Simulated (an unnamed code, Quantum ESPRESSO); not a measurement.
# Band line-up of the AlP/BeTe(110) superlattice, 5 + 5 layers, a = 5.473 Å, part 4 of 7

Wanted: the band alignment of the AlP/BeTe(110) superlattice, 5 + 5 layers, a = 5.473 Å.

Quantum ESPRESSO 7.5; plane-wave DFT, LDA, GBRV ultrasoft pseudopotentials; cross-check by the unnamed code with PAW datasets.

So far. Step 3 (Ground state of bulk AlP): The run needed 7 iterations to bring the estimated error under 1e-07 Ry.

## Step 8: Bands along a path of bulk BeTe

Input file b.bands.in:

```
&control
  prefix = 'b.bands'
  outdir = './out'
  pseudo_dir = './pseudo'
  calculation = 'bands'
/
&system
  ibrav = 0
  nat = 4
  ntyp = 2
  ecutwfc = 40
  ecutrho = 200
  occupations = 'smearing'
  smearing = 'fd'
  degauss = 0.002
  nbnd = 18
/
&electrons
  conv_thr = 1e-07
  mixing_beta = 0.5
  electron_maxstep = 120
/
ATOMIC_SPECIES
  Be  9.0122  be_lda_v1.4.uspp.F.UPF
  Te  127.6000  te_lda_v1.uspp.F.UPF
CELL_PARAMETERS angstrom
  5.47300000000000 0.00000000000000 0.00000000000000
  0.00000000000000 3.86999541343397 0.00000000000000
  0.00000000000000 0.00000000000000 3.86999541343397
ATOMIC_POSITIONS crystal
  Be  0.000000000000 0.000000000000 0.000000000000
  Te  0.250000000000 0.500000000000 0.000000000000
  Be  0.500000000000 0.500000000000 0.500000000000
  Te  0.750000000000 0.000000000000 0.500000000000
K_POINTS crystal_b
6
  0.0000000000 0.0000000000 0.0000000000 20
  1.0000000000 0.0000000000 0.0000000000 1
  0.0000000000 0.0000000000 0.0000000000 20
  0.5000000000 0.0000000000 0.5000000000 1
  0.0000000000 0.0000000000 0.0000000000 20
  0.0000000000 0.5000000000 0.5000000000 1
```

On the command line:

```bash
$ cp -r out/b.save out/b.bands.save
$ cp out/b.xml out/b.bands.xml
$ OMP_NUM_THREADS=1 mpirun -n 4 pw.x -nk 4 -in b.bands.in > b.bands.out
```

The program printed:

```text
[banner, memory and clock lines left out]
Program PWSCF v.7.5 starts

          URL

     Atomic positions and unit cell read from directory:
     ./out/b.bands.save/

     Found identity + ( -0.5000 -0.5000 -0.5000) symmetry
     This is a supercell, fractional translations are disabled
     Message from routine setup:
     using ibrav=0 with symmetry is DISCOURAGED, use correct ibrav instead

     G-vector sticks info

     bravais-lattice index     =            0
     lattice parameter (alat)  =      10.3425  a.u.
     unit-cell volume          =     553.1500 (a.u.)^3
     number of atoms/cell      =            4
     number of atomic types    =            2
     number of electrons       =        20.00
     number of Kohn-Sham states=           18
     kinetic-energy cutoff     =      40.0000  Ry
     charge density cutoff     =     200.0000  Ry
     Exchange-correlation= SLA  PZ   NOGX NOGC
                           (   1   1   0   0   0   0   0)

     celldm(1)=  10.342471  celldm(2)=   0.000000  celldm(3)=   0.000000
     celldm(4)=   0.000000  celldm(5)=   0.000000  celldm(6)=   0.000000

     crystal axes: (cart. coord. in units of alat)
               a(1) = (   1.000000   0.000000   0.000000 )
               a(2) = (   0.000000   0.707107   0.000000 )
               a(3) = (   0.000000   0.000000   0.707107 )

     reciprocal axes: (cart. coord. in units 2 pi/alat)
               b(1) = (  1.000000  0.000000  0.000000 )
               b(2) = (  0.000000  1.414214  0.000000 )
               b(3) = (  0.000000  0.000000  1.414214 )

     PseudoPot. # 1 for Be read from file:
     ./pseudo/be_lda_v1.4.uspp.F.UPF
     Pseudo is Ultrasoft, Zval =  4.0
     Generated by new atomic code, or converted to UPF format
     Using radial grid of  769 points,  6 beta functions with:
                l(1) =   0
                l(2) =   0
                l(3) =   0
                l(4) =   1
                l(5) =   1
                l(6) =   2
     Q(r) pseudized with 10 coefficients,  rinner =    1.000   1.000   1.000
                                                       1.000   1.000

     PseudoPot. # 2 for Te read from file:
     ./pseudo/te_lda_v1.uspp.F.UPF
     Pseudo is Ultrasoft + core correction, Zval =  6.0
     Generated by new atomic code, or converted to UPF format
     Using radial grid of  891 points,  5 beta functions with:
                l(1) =   0
                l(2) =   0
                l(3) =   1
                l(4) =   1
                l(5) =   2
     Q(r) pseudized with  6 coefficients,  rinner =    1.800   1.800   1.800
                                                       1.800   1.800

     atomic species   valence    mass     pseudopotential
     Be                4.00     9.01220     Be( 1.00)
     Te                6.00   127.60000     Te( 1.00)

      8 Sym. Ops. (no inversion) found

   Cartesian axes

     site n.     atom                  positions (alat units)
         1        Be     tau(   1) = (   0.0000000   0.0000000   0.0000000  )
         2        Te     tau(   2) = (   0.2500000   0.3535534   0.0000000  )
         3        Be     tau(   3) = (   0.5000000   0.3535534   0.3535534  )
         4        Te     tau(   4) = (   0.7500000   0.0000000   0.3535534  )

     number of k points=    63  Fermi-Dirac smearing, width (Ry)=  0.0020
                       cart. coord. in units 2pi/alat
        k(    1) = (   0.0000000   0.0000000   0.0000000), wk =   0.0317460
        k(    2) = (   0.0500000   0.0000000   0.0000000), wk =   0.0317460
        k(    3) = (   0.1000000   0.0000000   0.0000000), wk =   0.0317460
        k(    4) = (   0.1500000   0.0000000   0.0000000), wk =   0.0317460
        k(    5) = (   0.2000000   0.0000000   0.0000000), wk =   0.0317460
        k(    6) = (   0.2500000   0.0000000   0.0000000), wk =   0.0317460
        k(    7) = (   0.3000000   0.0000000   0.0000000), wk =   0.0317460
        k(    8) = (   0.3500000   0.0000000   0.0000000), wk =   0.0317460
        k(    9) = (   0.4000000   0.0000000   0.0000000), wk =   0.0317460
        k(   10) = (   0.4500000   0.0000000   0.0000000), wk =   0.0317460
        k(   11) = (   0.5000000   0.0000000   0.0000000), wk =   0.0317460
        k(   12) = (   0.5500000   0.0000000   0.0000000), wk =   0.0317460
        k(   13) = (   0.6000000   0.0000000   0.0000000), wk =   0.0317460
        k(   14) = (   0.6500000   0.0000000   0.0000000), wk =   0.0317460
        k(   15) = (   0.7000000   0.0000000   0.0000000), wk =   0.0317460
        k(   16) = (   0.7500000   0.0000000   0.0000000), wk =   0.0317460
        k(   17) = (   0.8000000   0.0000000   0.0000000), wk =   0.0317460
        k(   18) = (   0.8500000   0.0000000   0.0000000), wk =   0.0317460
        k(   19) = (   0.9000000   0.0000000   0.0000000), wk =   0.0317460
        k(   20) = (   0.9500000   0.0000000   0.0000000), wk =   0.0317460
        k(   21) = (   1.0000000   0.0000000   0.0000000), wk =   0.0317460
        k(   22) = (   0.0000000   0.0000000   0.0000000), wk =   0.0317460
        k(   23) = (   0.0250000   0.0000000   0.0353553), wk =   0.0317460
        k(   24) = (   0.0500000   0.0000000   0.0707107), wk =   0.0317460
        k(   25) = (   0.0750000   0.0000000   0.1060660), wk =   0.0317460
        k(   26) = (   0.1000000   0.0000000   0.1414214), wk =   0.0317460
        k(   27) = (   0.1250000   0.0000000   0.1767767), wk =   0.0317460
        k(   28) = (   0.1500000   0.0000000   0.2121320), wk =   0.0317460
        k(   29) = (   0.1750000   0.0000000   0.2474874), wk =   0.0317460
        k(   30) = (   0.2000000   0.0000000   0.2828427), wk =   0.0317460
        k(   31) = (   0.2250000   0.0000000   0.3181981), wk =   0.0317460
        k(   32) = (   0.2500000   0.0000000   0.3535534), wk =   0.0317460
        k(   33) = (   0.2750000   0.0000000   0.3889087), wk =   0.0317460
        k(   34) = (   0.3000000   0.0000000   0.4242641), wk =   0.0317460
        k(   35) = (   0.3250000   0.0000000   0.4596194), wk =   0.0317460
        k(   36) = (   0.3500000   0.0000000   0.4949747), wk =   0.0317460
        k(   37) = (   0.3750000   0.0000000   0.5303301), wk =   0.0317460
        k(   38) = (   0.4000000   0.0000000   0.5656854), wk =   0.0317460
        k(   39) = (   0.4250000   0.0000000   0.6010408), wk =   0.0317460
        k(   40) = (   0.4500000   0.0000000   0.6363961), wk =   0.0317460
        k(   41) = (   0.4750000   0.0000000   0.6717514), wk =   0.0317460
        k(   42) = (   0.5000000   0.0000000   0.7071068), wk =   0.0317460
        k(   43) = (   0.0000000   0.0000000   0.0000000), wk =   0.0317460
        k(   44) = (   0.0000000   0.0353553   0.0353553), wk =   0.0317460
[...]
5.7216   5.7216   8.5322   9.7737  10.3168  10.3919  10.3919  12.6738
    14.5657  14.6027

          k = 0.2000 0.0000 0.2828 (  2373 PWs)   bands (ev):

   -92.2901 -92.2897  -6.3245  -4.8666   1.0543   2.6235   3.4251   3.6978
     5.6211   5.6211   8.6687   9.7416  10.5129  10.5130  10.7919  13.0708
    14.0884  14.1635

          k = 0.2250 0.0000 0.3182 (  2371 PWs)   bands (ev):

   -92.2901 -92.2897  -6.2222  -4.9118   1.0042   2.7129   2.9906   3.8102
     5.5227   5.5227   8.8137   9.7074  10.6152  10.6153  11.2990  13.4344
    13.6042  13.7239

          k = 0.2500 0.0000 0.3536 (  2363 PWs)   bands (ev):

   -92.2901 -92.2896  -6.1118  -4.9559   0.9145   2.5702   2.8691   3.9315
     5.4284   5.4284   8.9674   9.6728  10.6937  10.6938  11.8286  13.1229
    13.2920  13.7490

          k = 0.2750 0.0000 0.3889 (  2356 PWs)   bands (ev):

   -92.2900 -92.2896  -5.9950  -4.9979   0.8019   2.1680   3.0747   4.0597
     5.3399   5.3399   9.1286   9.6390  10.7468  10.7468  12.3491  12.6741
    12.8743  13.9976

          k = 0.3000 0.0000 0.4243 (  2359 PWs)   bands (ev):

   -92.2901 -92.2896  -5.8739  -5.0370   0.6809   1.7882   3.3136   4.1924
     5.2584   5.2584   9.2946   9.6070  10.7758  10.7758  12.1601  12.4766
    12.9537  14.1675

          k = 0.3250 0.0000 0.4596 (  2354 PWs)   bands (ev):

   -92.2900 -92.2896  -5.7513  -5.0726   0.5613   1.4348   3.5732   4.3268
     5.1849   5.1849   9.4604   9.5774  10.7848  10.7848  11.7276  12.1044
    13.4842  14.2614

          k = 0.3500 0.0000 0.4950 (  2355 PWs)   bands (ev):

   -92.2900 -92.2896  -5.6304  -5.1042   0.4497   1.1123   3.8423   4.4592
     5.1201   5.1201   9.5509   9.6160  10.7791  10.7791  11.3254  11.7632
    13.9647  14.2978

          k = 0.3750 0.0000 0.5303 (  2350 PWs)   bands (ev):

   -92.2900 -92.2896  -5.5153  -5.1314   0.3503   0.8253   4.1102   4.5852
     5.0645   5.0645   9.5278   9.7413  10.7642  10.7643  10.9808  11.4587
    14.2992  14.3146

          k = 0.4000 0.0000 0.5657 (  2360 PWs)   bands (ev):

   -92.2901 -92.2896  -5.4105  -5.1539   0.2660   0.5792   4.3649   4.6998
     5.0185   5.0185   9.5086   9.7965  10.7373  10.7453  10.7453  11.1970
    14.2838  14.4577

          k = 0.4250 0.0000 0.6010 (  2362 PWs)   bands (ev):

   -92.2901 -92.2897  -5.3212  -5.1715   0.1988   0.3796   4.5920   4.7974
     4.9825   4.9825   9.4934   9.7425  10.6379  10.7264  10.7264  10.9842
    14.2631  14.4300

          k = 0.4500 0.0000 0.6364 (  2358 PWs)   bands (ev):

   -92.2901 -92.2896  -5.2526  -5.1842   0.1499   0.2319   4.7744   4.8723
     4.9566   4.9566   9.4824   9.6202  10.6456  10.7107  10.7107  10.8267
    14.2445  14.3382

          k = 0.4750 0.0000 0.6718 (  2354 PWs)   bands (ev):

   -92.2901 -92.2896  -5.2093  -5.1919   0.1203   0.1410   4.8940   4.9197
     4.9410   4.9411   9.4758   9.5139  10.6807  10.7004  10.7004  10.7297
    14.2318  14.2580

          k = 0.5000 0.0000 0.7071 (  2340 PWs)   bands (ev):

   -92.2900 -92.2895  -5.1944  -5.1944   0.1103   0.1104   4.9358   4.9358
     4.9358   4.9359   9.4735   9.4736  10.6968  10.6969  10.6969  10.6969
    14.2274  14.2275

          k = 0.0000 0.0000 0.0000 (  2405 PWs)   bands (ev):

   -92.2905 -92.2896  -6.7350  -4.6294   0.6634   3.2462   3.2462   6.1907
     6.1907   6.1907   7.8106   8.6634   9.7246   9.7247   9.7247  10.5740
    15.1652  16.5450

          k = 0.0000 0.0354 0.0354 (  2403 PWs)   bands (ev):

   -92.2904 -92.2896  -6.7260  -4.6283   0.6726   3.2193   3.2244   6.1319
     6.1496   6.1496   7.8648   8.7112   9.6983   9.7796   9.7797  10.6445
    15.1868  16.4857

          k = 0.0000 0.0707 0.0707 (  2387 PWs)   bands (ev):

   -92.2902 -92.2897  -6.6993  -4.6249   0.7000   3.1417   3.1631   5.9654
     6.0339   6.0339   8.0234   8.8513   9.6300   9.9370   9.9371  10.8338
    15.2316  16.1100

          k = 0.0000 0.1061 0.1061 (  2377 PWs)   bands (ev):

   -92.2902 -92.2897  -6.6551  -4.6197   0.7452   3.0219   3.0725   5.7143
     5.8615   5.8615   8.2759   9.0751   9.5353  10.1785  10.1786  11.0954
    15.1624  15.7715

          k = 0.0000 0.1414 0.1414 (  2381 PWs)   bands (ev):

   -92.2902 -92.2897  -6.5935  -4.6130   0.8074   2.8711   2.9656   5.4037
     5.6524   5.6524   8.6091   9.3712   9.4226  10.4836  10.4837  11.3758
    14.8178  15.5384

          k = 0.0000 0.1768 0.1768 (  2371 PWs)   bands (ev):

   -92.2901 -92.2897  -6.5151  -4.6056   0.8853   2.7010   2.8552   5.0547
     5.4230   5.4231   9.0100   9.2968   9.7272  10.8352  10.8352  11.6044
    14.4731  14.9751

          k = 0.0000 0.2121 0.2121 (  2369 PWs)   bands (ev):

   -92.2901 -92.2897  -6.4205  -4.5981   0.9765   2.5231   2.7517   4.6824
     5.1856   5.1856   9.1622   9.4670  10.1309  11.2203  11.2203  11.6891
    14.3110  14.3537

          k = 0.0000 0.2475 0.2475 (  2369 PWs)   bands (ev):

   -92.2901 -92.2897  -6.3104  -4.5914   1.0766   2.3489   2.6636   4.2974
     4.9484   4.9485   9.0228   9.9698  10.5693  11.5729  11.6294  11.6295
    13.7078  14.0666

          k = 0.0000 0.2828 0.2828 (  2367 PWs)   bands (ev):

   -92.2901 -92.2896  -6.1860  -4.5860   1.1770   2.1922   2.5966   3.9070
     4.7176   4.7176   8.8820  10.5076  11.0233  11.2999  12.0558  12.0559
    13.0615  13.5314

          k = 0.0000 0.3182 0.3182 (  2366 PWs)   bands (ev):

   -92.2901 -92.2896  -6.0486  -4.5825   1.2595   2.0744   2.5549   3.5169
     4.4971   4.4972   8.7429  10.9526  11.0587  11.4461  12.4432  12.4942
    12.4943  13.0579

          k = 0.0000 0.3536 0.3536 (  2374 PWs)   bands (ev):

   -92.2901 -92.2897  -5.8998  -4.5813   1.2937   2.0283   2.5407   3.1315
     4.2900   4.2901   8.6077  10.5869  11.4395  11.6631  12.0397  12.8236
    12.9407  12.9407

          k = 0.0000 0.3889 0.3889 (  2358 PWs)   bands (ev):

   -92.2900 -92.2896  -5.7418  -4.5825   1.2595   2.0745   2.5549   2.7550
     4.0985   4.0985   8.4785  10.2319  11.0587  11.4461  12.4432  13.0579
    13.3918  13.3918

          k = 0.0000 0.4243 0.4243 (  2366 PWs)   bands (ev):

   -92.2901 -92.2896  -5.5772  -4.5860   1.1769   2.1922   2.3915   2.5966
     3.9241   3.9241   8.3566   9.9029  10.5076  11.0234  13.0615  13.5314
    13.8444  13.8444

          k = 0.0000 0.4596 0.4596 (  2360 PWs)   bands (ev):

   -92.2901 -92.2896  -5.4097  -4.5914   1.0766   2.0456   2.3489   2.6635
     3.7681   3.7681   8.2432   9.6081   9.9698  10.5693  13.7078  14.0666
    14.2950  14.2950

          k = 0.0000 0.4950 0.4950 (  2368 PWs)   bands (ev):

   -92.2901 -92.2897  -5.2434  -4.5981   0.9765   1.7225   2.5231   2.7517
     3.6314   3.6314   8.1395   9.3519   9.4670  10.1310  14.3537  14.6107
    14.7393  14.7394

          k = 0.0000 0.5303 0.5303 (  2366 PWs)   bands (ev):

   -92.2901 -92.2897  -5.0837  -4.6056   0.8853   1.4286   2.7010   2.8552
     3.5146   3.5147   8.0467   9.0100   9.1366   9.7272  14.9751  15.1349
    15.1711  15.1711

          k = 0.0000 0.5657 0.5657 (  2368 PWs)   bands (ev):

   -92.2901 -92.2897  -4.9371  -4.6130   0.8074   1.1710   2.8711   2.9656
     3.4185   3.4185   7.9664   8.6091   8.9628   9.3712  15.5384  15.5805
    15.5805  15.6114

          k = 0.0000 0.6010 0.6010 (  2364 PWs)   bands (ev):

   -92.2901 -92.2896  -4.8109  -4.6196   0.7452   0.9578   3.0219   3.0724
     3.3433   3.3433   7.9006   8.2759   8.8300   9.0751  15.9515  15.9516
    15.9985  16.0106

          k = 0.0000 0.6364 0.6364 (  2346 PWs)   bands (ev):

   -92.2900 -92.2895  -4.7131  -4.6249   0.7000   0.7974   3.1417   3.1630
     3.2894   3.2895   7.8514   8.0234   8.7368   8.8513  16.2595  16.2595
    16.3067  16.3169

          k = 0.0000 0.6718 0.6718 (  2330 PWs)   bands (ev):

   -92.2899 -92.2895  -4.6508  -4.6282   0.6726   0.6974   3.2193   3.2244
     3.2570   3.2570   7.8210   7.8648   8.6817   8.7112  16.4694  16.4694
    16.4856  16.4912

          k = 0.0000 0.7071 0.7071 (  2324 PWs)   bands (ev):

   -92.2899 -92.2894  -4.6294  -4.6294   0.6634   0.6634   3.2461   3.2462
     3.2462   3.2462   7.8106   7.8106   8.6635   8.6635  16.5449  16.5450
    16.5450  16.5450

     XML data file, pseudopotentials, collected wavefunctions

```

This step gave:

- valence top, on the run's zero: 6.191 eV
- conduction bottom, on the run's zero: 7.811 eV
- gap by band count: 1.620 eV

Band numbers count within the set of bands kept for display; the cell holds two formula units, so the X point along 001 folds onto the zone centre. The electronic bands at the labelled points (eV, zero at the Fermi level, which the smearing puts inside the gap; v1 is the highest filled band, c1 the lowest empty one):

```
point     v4     v3     v2     v1    c1    c2    c3    c4
    L  -1.81  -1.81  -1.81  -1.81  2.73  2.73  3.95  3.95
    Γ  -3.50  -0.55  -0.55  -0.55  1.07  1.92  2.98  2.98
    X  -3.50  -3.50  -3.50  -3.50  1.07  1.07  1.92  1.92
```

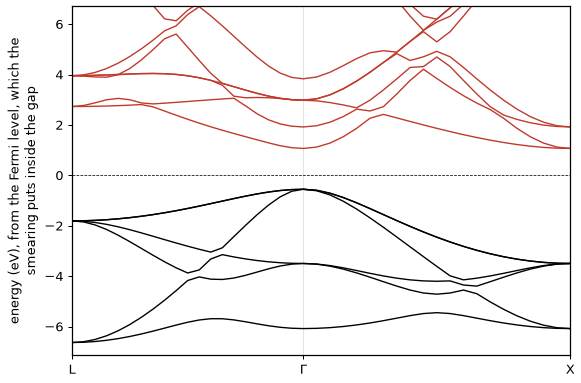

Electronic bands along the path; lines of filled and empty bands in two colours.

## Step 9: Electrostatic potential of bulk BeTe

Input file b.pot.in:

```
&inputpp
  prefix = 'b'
  outdir = './out'
  filplot = 'b.pot.dat'
  plot_num = 11
/
```

On the command line:

```bash
$ OMP_NUM_THREADS=1 mpirun -n 4 pp.x -in b.pot.in > b.pot.out
```

## Step 10: Planar and running averages of bulk BeTe

Input file b.avg.in:

```
1
b.pot.dat
1.0
40
3
7.3132314349
```

On the command line:

```bash
$ OMP_NUM_THREADS=1 average.x < b.avg.in > b.avg.out
```

Numbers from this step:

```
average.x's running mean over the crystal, on the run's own zero                  : 11.48 eV
mean potential by an exact Fourier window over the crystal, on the run's own zero : 11.48 eV
```

(Continued in part 5 of 7.)

[Logs are printed without paths, hosts, clocks, repeated set-up lines and the standing remarks that a program may print on its own settings, such as how far it seeks lower states.]

[Hosts, paths, dates, database ids (printed as entryN), source tags and the programs' standing remarks are cut or masked in the printed files.]

[Maps of the electrostatic potential energy from the unnamed code leave out the sawtooth potential of an applied field or a dipole correction, so their vacuum need not be flat; planar profiles and work functions include it.]
